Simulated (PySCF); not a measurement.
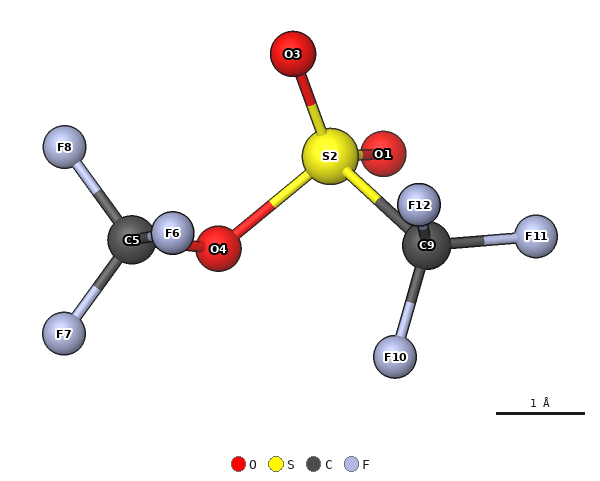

Fig. 1: The structure as given in the input (ball-and-stick view, seen at a tilt; atoms are numbered from 1 in the order of the input).

**Run report: C2F6O3S, geometry relaxation**

C2F6O3S, SMILES O=S(=O)(OC(F)(F)F)C(F)(F)F, computed with PBE0-D3(BJ)/def2-SVP geometry optimisation from a GFN2-xTB Hessian, gas phase (PySCF 2.14.0).

The input
```
{"job": {"kind": "geom", "xc": "PBE0", "basis": "def2-SVP", "d3": "d3bj", "grid": 1, "maxiter": 40}, "charge": 0, "multiplicity": 1}
O      1.219173     2.040933    -0.325393
S      0.591442     0.925989     0.256763
O      0.289942     0.862189     1.631787
O     -0.793061     0.662051    -0.617117
C     -1.780173    -0.028452    -0.048511
F     -1.331168    -1.151905     0.520443
F     -2.670059    -0.383022    -0.961253
F     -2.420553     0.653641     0.888020
C      1.549034    -0.629064    -0.252128
F      1.046665    -1.134340    -1.365226
F      2.807825    -0.287638    -0.460050
F      1.492131    -1.531067     0.706639
```

The first line tells a small driver script what to run in PySCF; the rest is the geometry in Å.

Command:
```bash
OMP_NUM_THREADS=1 python <driver script> task.json out
```

The program's output
```
step      E/eV     max force
  0    -35299.50904   2.5673
  1    -35299.67035   0.3288
  2    -35299.67298   0.3230
  3    -35299.67641   0.4448
  4    -35299.67687   0.1733
  5    -35299.68031   0.0565
  6    -35299.67708   0.4751
  7    -35299.68186   0.0449
  8    -35299.68245   0.2199
  9    -35299.68318   0.0623
 10    -35299.68351   0.0459
 11    -35299.68390   0.0253
```

Trajectory as extended XYZ (Å, eV, eV/Å), 12 frames, from step=0 to step=11
```
12
Properties=species:S:1:pos:R:3:forces:R:3 step=0 energy=-35299.50904
O     1.2192    2.0409   -0.3254    0.8440   1.4760  -1.3330
S     0.5914    0.9260    0.2568    0.2210  -1.2480  -0.6580
O     0.2899    0.8622    1.6318   -0.4650  -0.3780   2.1200
O    -0.7931    0.6621   -0.6171    0.6910   0.6690  -0.6210
C    -1.7802   -0.0285   -0.0485   -1.9700  -1.4110   0.8480
F    -1.3312   -1.1519    0.5204    0.2200   0.0550  -0.0670
F    -2.6701   -0.3830   -0.9613    0.4240   0.3310  -0.1930
F    -2.4206    0.6536    0.8880    0.2210   0.2410  -0.0910
C     1.5490   -0.6291   -0.2521    0.2670  -0.5110  -0.2580
F     1.0467   -1.1343   -1.3652    0.0120   0.2150   0.2550
F     2.8078   -0.2876   -0.4600   -0.3530   0.1650   0.1360
F     1.4921   -1.5311    0.7066   -0.1110   0.3940  -0.1370
12
Properties=species:S:1:pos:R:3:forces:R:3 step=1 energy=-35299.67035
O     1.1996    2.0311   -0.4738   -0.0170  -0.1560   0.0920
S     0.6280    0.9245    0.2398   -0.0880   0.0960  -0.1830
O     0.4040    0.8853    1.6586    0.0320  -0.0330   0.0990
O    -0.7957    0.6263   -0.5535    0.0670   0.0830  -0.2330
C    -1.8454   -0.0696   -0.0102   -0.0700  -0.0400  -0.0320
F    -1.4280   -1.2156    0.5140   -0.1060   0.0350  -0.0340
F    -2.6909   -0.3169   -0.9925    0.1780   0.0320   0.2530
F    -2.4491    0.6336    0.9252   -0.0150  -0.0900  -0.0200
C     1.5748   -0.6235   -0.2570    0.0890   0.0770   0.0730
F     1.1456   -1.0744   -1.4177    0.1510   0.0890   0.2360
F     2.8444   -0.2689   -0.3396   -0.2850  -0.1630  -0.0180
F     1.4139   -1.5326    0.6805    0.0650   0.0700  -0.2320
12
Properties=species:S:1:pos:R:3:forces:R:3 step=2 energy=-35299.67298
O     1.2178    2.0228   -0.4436   -0.0030   0.0630  -0.0150
S     0.6144    0.9211    0.2452    0.0120  -0.0390   0.1140
O     0.3681    0.8675    1.6622   -0.0050   0.0060  -0.0470
O    -0.7932    0.6419   -0.5811   -0.0230  -0.0100   0.0300
C    -1.8377   -0.0639   -0.0230    0.1190   0.0720   0.0190
F    -1.4101   -1.2091    0.4904   -0.0140  -0.0280   0.0190
F    -2.6870   -0.3110   -0.9891   -0.0920  -0.0140  -0.0660
F    -2.4313    0.6319    0.9226   -0.0230  -0.0300   0.0180
C     1.5694   -0.6209   -0.2440   -0.1140   0.0400  -0.0380
F     1.1023   -1.1008   -1.3700   -0.1080  -0.0710  -0.2510
F     2.8183   -0.2606   -0.3967    0.3020   0.1130   0.0180
F     1.4702   -1.5194    0.7011   -0.0510  -0.1030   0.1990
12
Properties=species:S:1:pos:R:3:forces:R:3 step=3 energy=-35299.67641
O     1.1940    2.0182   -0.4906   -0.0490  -0.0230   0.0260
S     0.6081    0.9175    0.2175    0.1450   0.0020   0.0620
O     0.3723    0.8792    1.6372   -0.0050   0.0080  -0.0990
O    -0.7994    0.6002   -0.5983   -0.0020  -0.0390   0.0820
C    -1.8472   -0.0696   -0.0019   -0.0020   0.0530   0.1370
F    -1.4399   -1.2179    0.5193    0.0210   0.0020   0.0050
F    -2.7293   -0.3093   -0.9387   -0.0800  -0.0130  -0.1550
F    -2.4034    0.6554    0.9480    0.0570  -0.0380  -0.0410
C     1.5859   -0.6148   -0.2505    0.1280  -0.1860  -0.1600
F     1.2133   -1.0355   -1.4469    0.1540   0.1080   0.3730
F     2.8621   -0.2667   -0.2699   -0.4310  -0.1070   0.0260
F     1.3847   -1.5574    0.6488    0.0640   0.2330  -0.2570
12
Properties=species:S:1:pos:R:3:forces:R:3 step=4 energy=-35299.67687
O     1.2005    2.0280   -0.4661    0.0140  -0.0110   0.0100
S     0.6183    0.9207    0.2336   -0.0390   0.0270  -0.0480
O     0.3807    0.8724    1.6507    0.0030  -0.0040   0.0500
O    -0.7946    0.6219   -0.5798   -0.0150  -0.0090  -0.0190
C    -1.8440   -0.0665   -0.0160   -0.0890  -0.0740  -0.0610
F    -1.4377   -1.2290    0.4809   -0.0250   0.0780  -0.0560
F    -2.7154   -0.2851   -0.9786    0.1150   0.0210   0.1280
F    -2.4164    0.6270    0.9448    0.0160  -0.0220  -0.0130
C     1.5796   -0.6189   -0.2490    0.0070   0.0450   0.0870
F     1.1481   -1.0962   -1.3916   -0.0300   0.0090  -0.0980
F     2.8391   -0.2608   -0.3538    0.0650   0.0350  -0.0090
F     1.4431   -1.5141    0.6989   -0.0230  -0.0960   0.0300
12
Properties=species:S:1:pos:R:3:forces:R:3 step=5 energy=-35299.68031
O     1.2049    2.0203   -0.4829   -0.0260  -0.0350   0.0360
S     0.6173    0.9229    0.2292   -0.0210   0.0250   0.0090
O     0.3823    0.8902    1.6482    0.0090  -0.0100  -0.0200
O    -0.7970    0.6196   -0.5805    0.0200   0.0200  -0.0040
C    -1.8430   -0.0697   -0.0092    0.0390  -0.0070  -0.0100
F    -1.4278   -1.2213    0.4986    0.0080  -0.0450   0.0060
F    -2.7092   -0.3046   -0.9664   -0.0330   0.0020  -0.0230
F    -2.4176    0.6299    0.9443   -0.0210   0.0220   0.0290
C     1.5753   -0.6193   -0.2472   -0.0010   0.0120  -0.0300
F     1.1662   -1.0599   -1.4154    0.0260   0.0090  -0.0050
F     2.8399   -0.2659   -0.3148    0.0110  -0.0160   0.0220
F     1.4100   -1.5430    0.6701   -0.0110   0.0220  -0.0110
12
Properties=species:S:1:pos:R:3:forces:R:3 step=6 energy=-35299.67708
O     1.1838    2.0138   -0.5213   -0.0480  -0.0580   0.0500
S     0.6105    0.9182    0.2061    0.0670   0.0410   0.0340
O     0.3821    0.8989    1.6272    0.0070  -0.0010  -0.0840
O    -0.7994    0.5787   -0.5979   -0.0190  -0.0300   0.0580
C    -1.8527   -0.0768    0.0064    0.0240   0.0860   0.0690
F    -1.4580   -1.2361    0.5115   -0.0240   0.0190   0.0040
F    -2.7508   -0.2913   -0.9253    0.0050   0.0030  -0.0330
F    -2.3826    0.6517    0.9692    0.0400  -0.0870  -0.0770
C     1.5907   -0.6119   -0.2485    0.1380  -0.1910  -0.1530
F     1.2576   -1.0087   -1.4653    0.1520   0.0850   0.4360
F     2.8688   -0.2685   -0.2166   -0.4490  -0.1550   0.0090
F     1.3510   -1.5688    0.6285    0.1060   0.2900  -0.3120
12
Properties=species:S:1:pos:R:3:forces:R:3 step=7 energy=-35299.68186
O     1.1945    2.0200   -0.4940   -0.0120  -0.0030   0.0130
S     0.6139    0.9209    0.2202    0.0280   0.0050   0.0200
O     0.3816    0.8887    1.6396   -0.0020  -0.0020  -0.0200
O    -0.7977    0.6043   -0.5883   -0.0030  -0.0070   0.0120
C    -1.8468   -0.0719   -0.0050    0.0120   0.0200   0.0220
F    -1.4421   -1.2302    0.4962   -0.0010  -0.0070  -0.0050
F    -2.7282   -0.2923   -0.9517   -0.0150  -0.0020  -0.0280
F    -2.4010    0.6362    0.9562    0.0060  -0.0190  -0.0060
C     1.5827   -0.6157   -0.2482    0.0110  -0.0180  -0.0150
F     1.1993   -1.0501   -1.4276    0.0240   0.0240   0.0160
F     2.8509   -0.2675   -0.2850   -0.0420   0.0050   0.0150
F     1.3941   -1.5431    0.6615   -0.0060   0.0050  -0.0240
12
Properties=species:S:1:pos:R:3:forces:R:3 step=8 energy=-35299.68245
O     1.1841    2.0163   -0.5252   -0.0190  -0.0340   0.0330
S     0.6150    0.9221    0.2065    0.0080   0.0350  -0.0030
O     0.3920    0.9057    1.6277    0.0040  -0.0030  -0.0250
O    -0.7994    0.5850   -0.5897   -0.0010  -0.0090   0.0170
C    -1.8505   -0.0772    0.0057   -0.0380  -0.0290  -0.0150
F    -1.4578   -1.2438    0.4984   -0.0080   0.0410  -0.0230
F    -2.7468   -0.2823   -0.9332    0.0440   0.0090   0.0310
F    -2.3847    0.6348    0.9753    0.0180  -0.0180  -0.0210
C     1.5867   -0.6124   -0.2492    0.0930  -0.0760  -0.0210
F     1.2520   -1.0189   -1.4560    0.0600   0.0480   0.1900
F     2.8613   -0.2722   -0.2215   -0.2070  -0.0740  -0.0040
F     1.3492   -1.5576    0.6351    0.0450   0.1110  -0.1600
12
Properties=species:S:1:pos:R:3:forces:R:3 step=9 energy=-35299.68318
O     1.1882    2.0177   -0.5133   -0.0070  -0.0090   0.0160
S     0.6148    0.9221    0.2122    0.0080   0.0090   0.0060
O     0.3879    0.9007    1.6325    0.0000  -0.0040  -0.0070
O    -0.7981    0.5922   -0.5889   -0.0050  -0.0060   0.0090
C    -1.8486   -0.0757    0.0014    0.0000   0.0130   0.0080
F    -1.4510   -1.2383    0.4980   -0.0010   0.0010  -0.0080
F    -2.7384   -0.2871   -0.9405    0.0040   0.0000  -0.0090
F    -2.3907    0.6353    0.9673    0.0060  -0.0170  -0.0110
C     1.5849   -0.6137   -0.2483    0.0160  -0.0270  -0.0150
F     1.2302   -1.0292   -1.4438    0.0290   0.0210   0.0510
F     2.8558   -0.2715   -0.2462   -0.0590  -0.0160   0.0100
F     1.3662   -1.5531    0.6435    0.0090   0.0340  -0.0500
12
Properties=species:S:1:pos:R:3:forces:R:3 step=10 energy=-35299.68351
O     1.1878    2.0172   -0.5181   -0.0060  -0.0030   0.0130
S     0.6149    0.9233    0.2103    0.0080   0.0040   0.0110
O     0.3901    0.9050    1.6310   -0.0020  -0.0040  -0.0100
O    -0.7989    0.5919   -0.5885    0.0030   0.0010   0.0060
C    -1.8482   -0.0767    0.0027    0.0090   0.0050   0.0060
F    -1.4496   -1.2397    0.4970   -0.0010  -0.0060  -0.0040
F    -2.7390   -0.2872   -0.9381   -0.0080   0.0010  -0.0140
F    -2.3886    0.6326    0.9705   -0.0010  -0.0090  -0.0050
C     1.5838   -0.6134   -0.2482    0.0160  -0.0180  -0.0070
F     1.2359   -1.0245   -1.4468    0.0200   0.0160   0.0330
F     2.8553   -0.2742   -0.2368   -0.0440  -0.0110   0.0070
F     1.3576   -1.5549    0.6391    0.0060   0.0230  -0.0360
12
Properties=species:S:1:pos:R:3:forces:R:3 step=11 energy=-35299.68390
O     1.1830    2.0155   -0.5303   -0.0020  -0.0040   0.0130
S     0.6154    0.9237    0.2054   -0.0020   0.0040  -0.0010
O     0.3933    0.9128    1.6263   -0.0020  -0.0060   0.0090
O    -0.7986    0.5828   -0.5892   -0.0100  -0.0050   0.0020
C    -1.8497   -0.0793    0.0064   -0.0130   0.0130  -0.0020
F    -1.4575   -1.2460    0.4968   -0.0020   0.0050  -0.0070
F    -2.7473   -0.2816   -0.9307    0.0200   0.0020   0.0030
F    -2.3809    0.6326    0.9777    0.0060  -0.0150  -0.0090
C     1.5862   -0.6122   -0.2475   -0.0040   0.0010  -0.0250
F     1.2563   -1.0119   -1.4546    0.0090   0.0060   0.0080
F     2.8576   -0.2765   -0.2132   -0.0010  -0.0060   0.0100
F     1.3433   -1.5605    0.6268    0.0010   0.0070  -0.0010
```

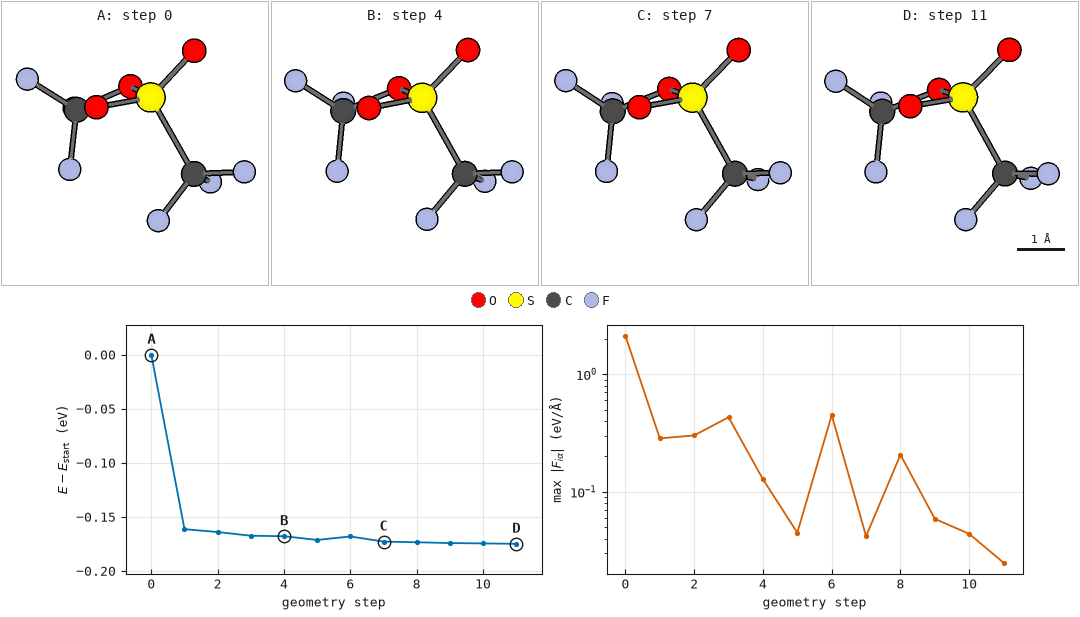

Fig. 2: Frames of the relaxation (ball-and-stick view, seen at a tilt) above the curves, on which the letters mark them (steps are counted from 0).

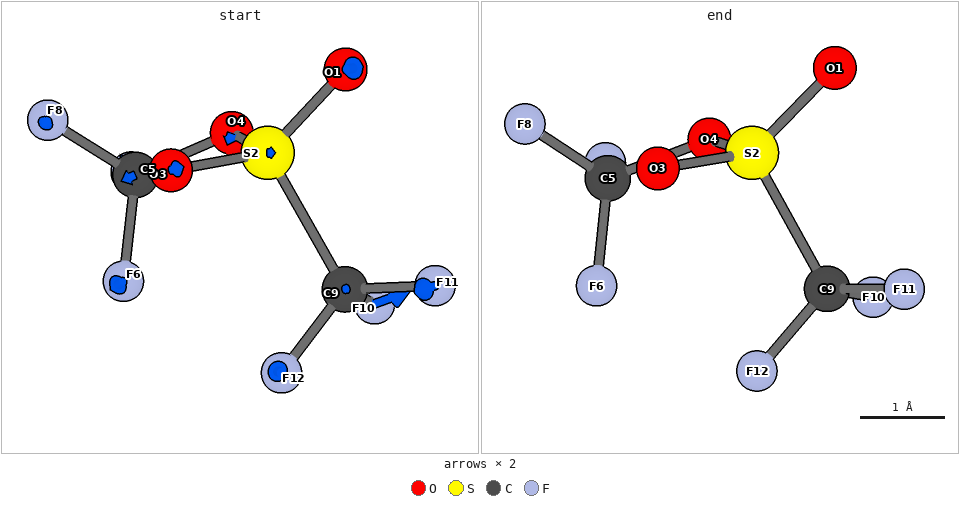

Fig. 3: Before (left) and after (right) the relaxation, at one scale (ball-and-stick view, seen at a tilt). The blue arrows give the displacements, magnified 2 times. F10 moves most after the best rigid fit: 0.26 Å. By element the largest moves are F 0.26 Å, O 0.21 Å, C 0.10 Å, S 0.06 Å. Distances before and after: O4–C5 1.332 → 1.378 Å, S2–O3 1.409 → 1.438 Å, O1–S2 1.406 → 1.434 Å, S2–C9 1.896 → 1.873 Å. Among the angles that change: S2–O4–C5 118.4° → 122.9°, O4–C5–F7 110.0° → 106.7°, O1–S2–O3 122.4° → 125.0°. The energy falls by 0.175 eV in 11 geometry steps. Largest force component: 2.1 eV/Å at the start, 0.025 eV/Å at the end. (Atoms are counted from 1 in the order of the input.)

Results in brief

```tsv
quantity	value
outcome	converged
total energy	−1297.239467 hartree
hardware	1 CPU thread, shared host
wall time	3.5 min
peak memory	0.77 GiB
```

Hardware: one thread of Arm Neoverse V1. The machine was shared with other jobs.
